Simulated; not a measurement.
**Br2H2Sn: rigid scan of one bond length from a Python script**

How does the energy of Br2H2Sn change as one bond is stretched? Aim: a rigid scan of one bond length, for Br2H2Sn, run from a script.

Program: an electronic-structure code, driven from Python. Level of theory: PBE0/def2-SVP. These are calculated values, not measurements.

### Step 1. Starting point

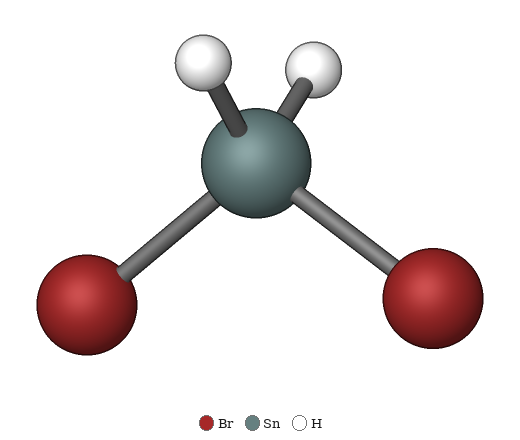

The starting structure, viewed from a chosen angle; bromine red, tin teal, hydrogen white.

The script holds or builds the structure itself.

### Step 2. Script

Input file br2h2sn.py:

```python
# -*- coding: utf-8 -*-
import dft as az
from ase import Atoms
import matplotlib.pyplot as plt
import numpy as np

params = {
    "basis_set": "def2-SVP",
    "xc": "pbe0",
}


def main():
    atoms = Atoms(["Br", "Sn", "Br", "H", "H"], positions=[
        (-2.1325, 0.4861, -0.9135),
        (0.0493, 0.0681, 0.1436),
        (1.2605, -1.6521, -1.2237),
        (-0.1173, -0.5187, 1.7672),
        (0.9899, 1.5429, 0.185),
    ])
    molecule = az.Crystal.molecule_from_ase(atoms)

    symbols = [site.symbol for site in molecule.cartesian_sites]
    start = np.array([site.position_ang for site in molecule.cartesian_sites])
    axis = (start[4] - start[1]) / np.linalg.norm(start[4] - start[1])
    moving = [4]
    lengths, energies = [1.49, 1.61, 1.75, 1.92, 2.19, 2.62, 3.15, 3.85], []
    for length in lengths:
        xyz = start.copy()
        xyz[moving] += (length - np.linalg.norm(start[4] - start[1])) * axis
        point = az.Crystal.molecule()
        for symbol, place in zip(symbols, xyz):
            point = point.atom(symbol, place.tolist())
        calc = (
            point.calculation()
            .basis(gaussian=params["basis_set"])
            .functional(params["xc"])
            .spin("collinear")
        )
        data = calc.run().report
        energies.append(data["free_energy_ev"])
        print(f"r = {length:6.3f} A  E = {energies[-1]:.5f} eV  <S^2> = {abs(data['mean_field']['state']['spin_squared']):.3f}")

    print("energy above the lowest point (eV):", [round(e - min(energies), 3) for e in energies])
    plt.figure(figsize=(4.5, 3))
    plt.plot(lengths, np.array(energies) - min(energies), "o-")
    plt.xlabel("bond length (A)")
    plt.ylabel("E - E(min) (eV)")
    plt.tight_layout()
    plt.savefig("scan.png", dpi=100)


if __name__ == "__main__":
    main()
```

### Step 3. The calls as engine input

The engine receives this input (first run):

```yaml
crystal:
  periodic: [false, false, false]
  atoms:
    - { symbol: Br, position_ang: [-2.1325, 0.4861, -0.9135] }
    - { symbol: Sn, position_ang: [0.0493, 0.0681, 0.1436] }
    - { symbol: Br, position_ang: [1.2605, -1.6521, -1.2237] }
    - { symbol: H, position_ang: [-0.1173, -0.5187, 1.7672] }
    - { symbol: H, position_ang: [0.8502874596258105, 1.3239965611908837, 0.1788550295859117] }
basis:
  gaussian:
    orbitals: def2-SVP
hamiltonian:
  xc: pbe0
magnetization:
  spin_polarized: true
```

### Step 4. Running it

Command:

```console
> python br2h2sn.py
```

Log:

```text
r =  1.490 A  E = -145925.17177 eV  <S^2> = 0.000
r =  1.610 A  E = -145925.55013 eV  <S^2> = 0.000
r =  1.750 A  E = -145925.61788 eV  <S^2> = 0.000
r =  1.920 A  E = -145925.39050 eV  <S^2> = 0.000
r =  2.190 A  E = -145924.72436 eV  <S^2> = 0.000
r =  2.620 A  E = -145923.54962 eV  <S^2> = 0.039
r =  3.150 A  E = -145922.83557 eV  <S^2> = 0.792
r =  3.850 A  E = -145922.65183 eV  <S^2> = 0.978
energy above the lowest point (eV): [0.446, 0.068, 0.0, 0.227, 0.894, 2.068, 2.782, 2.966]
```

Wall time 96 s (1 thread of Arm Neoverse V1, shared host); peak memory 0.54 GiB.

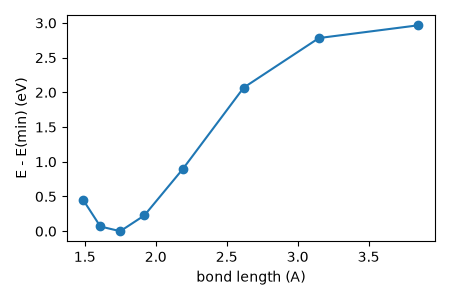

The script's own figure, scan.png.

### Step 5. Inputs of later runs

The engine's inputs for some of the other runs:

Run 3, against run 1:

```diff
@@ -8 +8 @@
-    - { symbol: H, position_ang: [0.8502874596258105, 1.3239965611908837, 0.1788550295859117] }
+    - { symbol: H, position_ang: [0.9900570834531331, 1.5431462967007024, 0.1850069139431849] }
```

Run 4, against run 1:

```diff
@@ -8 +8 @@
-    - { symbol: H, position_ang: [0.8502874596258105, 1.3239965611908837, 0.1788550295859117] }
+    - { symbol: H, position_ang: [1.0814449144171516, 1.686436508380199, 0.18902929986909428] }
```

Run 5, against run 1:

```diff
@@ -8 +8 @@
-    - { symbol: H, position_ang: [0.8502874596258105, 1.3239965611908837, 0.1788550295859117] }
+    - { symbol: H, position_ang: [1.2265902930070638, 1.9140150798711646, 0.19541779516318566] }
```

### Step 6. The runs side by side

The 8 runs, in the order started:

| run | distance (Å) | energy from run 3 (eV) | <S²> | SCF cycles | CPU time (s) |
| --- | --- | --- | --- | --- | --- |
| 1 | 1.49 | 0.4461 | 0.00 | 15 | 7 |
| 2 | 1.61 | 0.0678 | 0.00 | 15 | 6.9 |
| 3 | 1.75 | 0.0000 | 0.00 | 15 | 6.9 |
| 4 | 1.92 | 0.2274 | 0.00 | 15 | 7 |
| 5 | 2.19 | 0.8935 | 0.00 | 15 | 7 |
| 6 | 2.62 | 2.0683 | 0.04 | 43 | 24 |
| 7 | 3.15 | 2.7823 | 0.79 | 48 | 18 |
| 8 | 3.85 | 2.9661 | 0.98 | 51 | 18 |

### Step 7. Outcome

| quantity | value |
| --- | --- |
| runs compared | 8 |
| range of energy | 2.966 eV |
| lowest point, distance (Å) | 1.75 |

What this shows: The lowest point, at 1.75, lies inside the range. The ends stand 0.446 and 2.97 eV above it. The distance scanned is the script's pair 1, 4. <S²> moves from 0.00 to 0.98: along the scan the mean field breaks spin symmetry. Reading the output:
- The rest of the molecule is held rigid at a force-field or estimated start geometry, and the basis set is modest; single-reference methods fail as a bond breaks.
- def2 sets replace the cores of elements past krypton by effective core potentials.
